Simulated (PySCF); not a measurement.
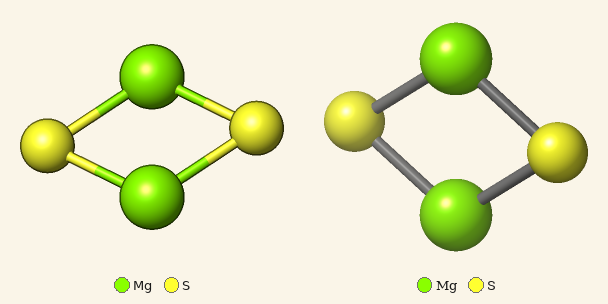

Two views of one molecule.

The geometry was computed by an optimisation with PBE0/def2-TZVP.

### Count the atoms of each element.

Mg2S2, 4 atoms: 2 magnesium and 2 sulfur.

### How many sets of symmetry-equivalent atoms are there?

2: 2 Mg, 2 S.

### What is the point group of this geometry?

D2h.

### Count the bonded pairs by element.

4 Mg–S. Sticks follow a distance rule.

The calculation behind this (4 atoms in its input) took 44 s on 2 threads of Arm Neoverse V1. The host was shared with other jobs.
